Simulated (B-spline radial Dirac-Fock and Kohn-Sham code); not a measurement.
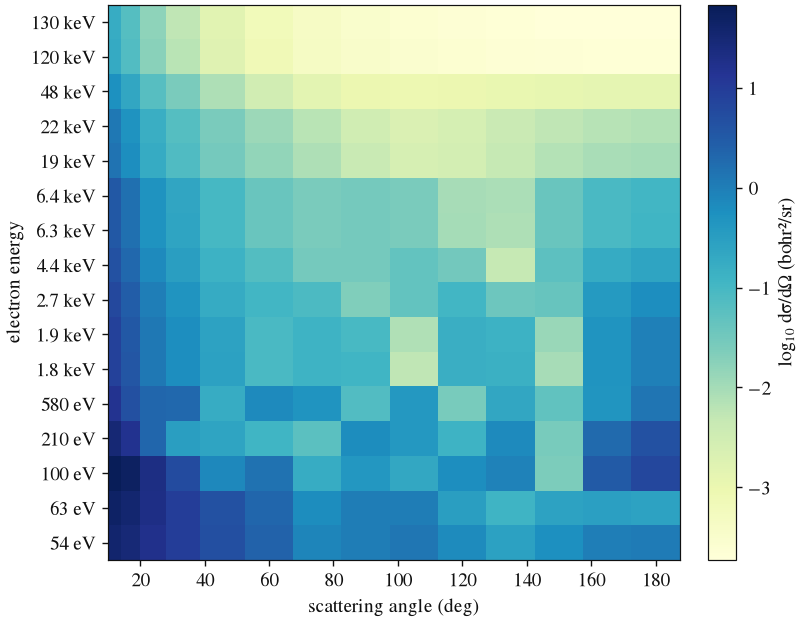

A map of the differential cross section for elastic electron scattering over angle and energy (one row an energy, not to scale). System: atomic Cn. Method: Dirac partial waves in the static Dirac–Fock field with Furness–McCarthy exchange, no polarisation or absorption (computed with a B-spline radial atomic code).

The deepest dip lies at 101 eV and 150° (0.024 bohr²/sr). Marked minima (at least 40 % below the values at larger angles) show at 54 eV (135°); 63 eV (75° and 135°); 100 eV (45°, 75°, 105° and 150°); 210 eV (75°, 120° and 150°); 580 eV (45°, 90°, 120° and 150°), and at further energies up to 22 keV; above that any minima are shallower. At 90° the cross section goes from 1.1 bohr²/sr at 54 eV to 3.2 × 10⁻⁴ at 130 keV. The model is rough under about 200 eV.
